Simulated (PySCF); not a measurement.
**C4H9O, doublet, SMILES `C[CH]CCO`: what the electrons do**

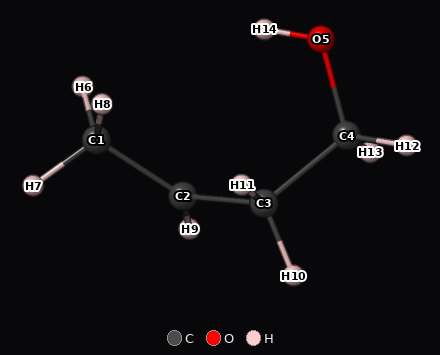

The molecule, with its atoms numbered as below. No frequency check shows the geometry to be a minimum.

Coordinates in Å:

```
C1      -1.9661    0.5447    0.1153
C2      -1.0536   -0.5060   -0.3847
C3       0.1296   -0.9679    0.3674
C4       1.4403   -0.3201   -0.1543
O5       1.4709    1.0661    0.0583
H6      -2.0537    1.3754   -0.5934
H7      -2.9818    0.1538    0.2447
H8      -1.6295    0.9339    1.0739
H9      -1.2198   -0.8985   -1.3744
H10      0.2544   -2.0505    0.2681
H11      0.0325   -0.7165    1.4254
H12      2.2976   -0.7246    0.3879
H13      1.5557   -0.5518   -1.2232
H14      0.6764    1.4456   -0.3367
```

## 1. Bonding charge

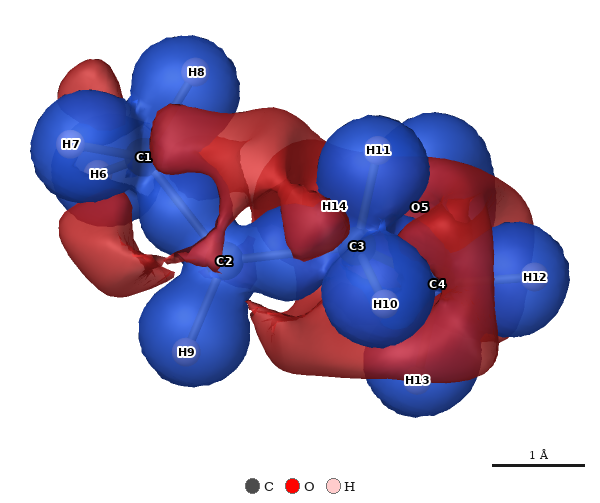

Deformation density (molecule less spherical, spin-averaged free atoms at the same positions), surfaces at ±0.05 e/Å³; blue: gain, red: loss.

PySCF calculation, B3LYP/6-311G**, gas phase; geometry: GFN2-xTB. The stability of the open-shell solution wasn't checked. GFN2-xTB doesn't know the spin state, so this open-shell geometry is rough.

Question: Describe the bonding that the map shows.

Answer: The five largest and four smallest: O5–H14: +0.84 e/Å³ at the bond critical point (bond length 0.96 Å, Mayer order 1.0). C4–H12: +0.75 e/Å³ at the bond critical point (bond length 1.09 Å, Mayer order 1.0). C4–H13: +0.73 e/Å³ at the bond critical point (bond length 1.10 Å, Mayer order 1.0). C2–H9: +0.71 e/Å³ at the bond critical point (bond length 1.08 Å, Mayer order 1.0). C3–H11: +0.69 e/Å³ at the bond critical point (bond length 1.09 Å, Mayer order 1.0). C2–C3: +0.51 e/Å³ at the bond critical point (bond length 1.48 Å, Mayer order 1.0). C1–C2: +0.49 e/Å³ at the bond critical point (bond length 1.48 Å, Mayer order 1.0). C3–C4: +0.45 e/Å³ at the bond critical point (bond length 1.55 Å, Mayer order 1.0). C4–O5: +0.09 e/Å³ at the bond critical point (bond length 1.40 Å, Mayer order 1.0); up to 0.6 Å beside the axis the gain reaches +0.32 e/Å³. In all, 2.9 electrons gather in the regions of gain relative to the promolecule. A small or negative value marks a very polar bond, one between electron-rich atoms, whose free-atom densities already overlap strongly, a long bond to a heavier atom, or a closed-shell contact such as a hydrogen bond.

## 2. Bond critical points

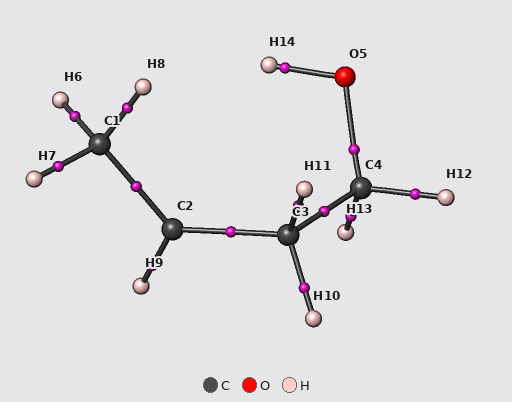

Molecular graph of the electron density (QTAIM): bond paths, bond critical points (magenta), ring points (cyan, if any); weak paths are dashed.

Question: How many critical points of each kind are there, and does the count close?

Answer: 14 nuclei, 13 bond, 0 ring and 0 cage critical points: 14 − 13 + 0 − 0 = 1, as the Poincaré–Hopf relation requires.

Question: Give the properties at the bond critical points.

Answer:
```csv
bond,length (Å),ρ (a.u.),∇²ρ (a.u.),ε,H (a.u.)
O5–H14,0.965,0.366,−2.44,0.03,−0.688
C4–H12,1.092,0.284,−0.98,0.03,−0.282
C2–H9,1.078,0.282,−0.95,0.05,−0.285
C4–H13,1.100,0.278,−0.94,0.03,−0.273
C1–H8,1.088,0.277,−0.93,0.01,−0.276
C3–H11,1.092,0.276,−0.92,0.01,−0.274
C3–H10,1.094,0.273,−0.90,0.01,−0.270
C1–H6,1.095,0.270,−0.88,0.01,−0.265
C1–H7,1.096,0.269,−0.88,0.01,−0.264
C2–C3,1.476,0.265,−0.65,0.08,−0.232
C4–O5,1.403,0.265,−0.46,0.02,−0.358
C1–C2,1.479,0.262,−0.64,0.08,−0.227
C3–C4,1.552,0.234,−0.50,0.03,−0.180
```

Question: What kind of interaction is O5–H14?

Answer: Shared-shell (covalent): ρ = 0.366, ∇²ρ = −2.44, H = −0.688 a.u.

## 3. Local ionisation energy

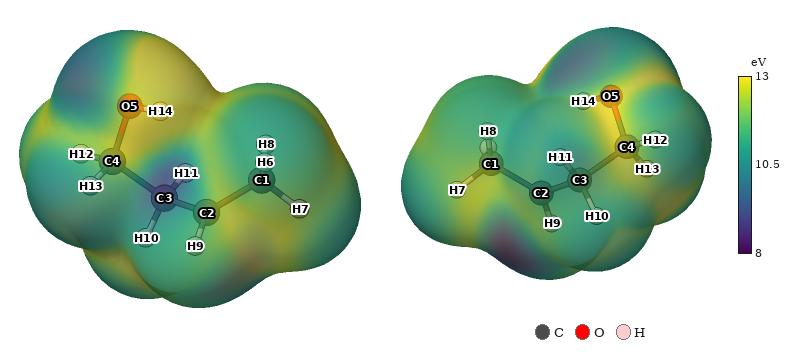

Average local ionisation energy on the surface of electron density 0.001 a.u. (back view left, front view right).

Question: Locate the minima of the map.

Answer: The lowest value is 8.0 eV, over C2, off the plane of its three bonds (2.0 Å). Further minima include 8.8 eV, over C2, off the plane of its three bonds (2.1 Å); 9.6 eV, 1.8 Å from O5; 9.6 eV, 1.8 Å from O5. For comparison, the highest occupied orbital lies at −5.2 eV.

## 4. Spin density

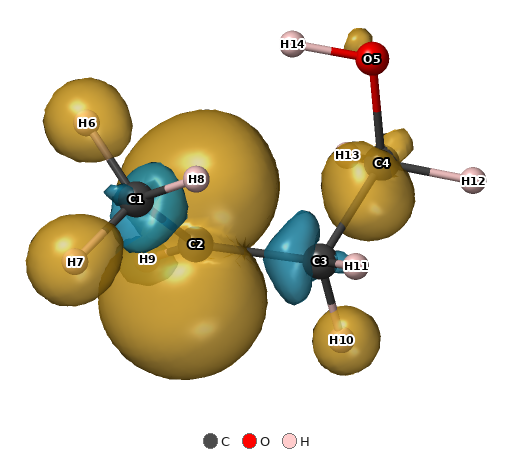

Spin density ρα − ρβ at ±0.02 e/Å³ (yellow: excess α, teal: excess β).

Question: Where is the unpaired spin?

Answer: Hirshfeld spin populations: C2 +0.65, C1 +0.06, C4 +0.05, C3 +0.05 and H9 +0.04. ⟨S²⟩ = 0.75, as for a pure state. The picture also shows regions of β spin from spin polarisation; the Hirshfeld sums, whose atoms overlap, net them against the α spin of neighbours.

## 5. In an electric field

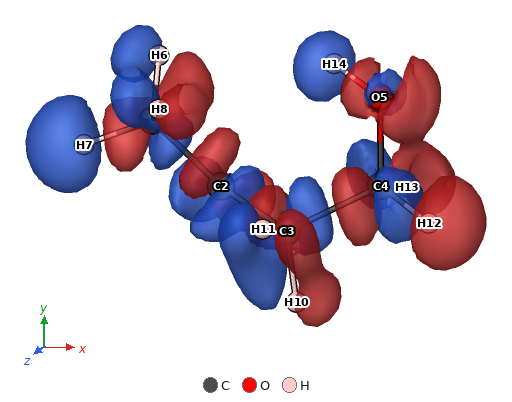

Change of the electron density in a uniform field of 0.41 V/Å, surfaces at ±0.004 e/Å³ (red: gain, blue: loss).

Method: HF/def2-SVP; geometry: GFN2-xTB; program: PySCF. A basis without diffuse functions makes polarisabilities too small. The stability of the open-shell solution wasn't checked. GFN2-xTB doesn't know the spin state, so this open-shell geometry is rough.

Question: Along which Cartesian direction does the field point?

Answer: Along −x: electrons gather on the +x side, against the field.

Question: How large is the response?

Answer: The induced dipole is 0.98 D (along the field); α along this axis, from the fields in both directions, is 48 bohr³ (7.2 Å³).

Question: Which atoms gain and lose the most charge?

Answer: Electrons gather most on H12 (Hirshfeld charge changes by −0.015 e) and leave H7 most (+0.016 e); 0.101 electrons are displaced in all.

Cost: of two timed runs behind this (inputs of 14 atoms), the shorter needed 17 s of wall time and the longer 78 s, on one thread of Intel Xeon at 2.5 GHz (Skylake/Cascade Lake). The hosts were shared, so the times are rough.
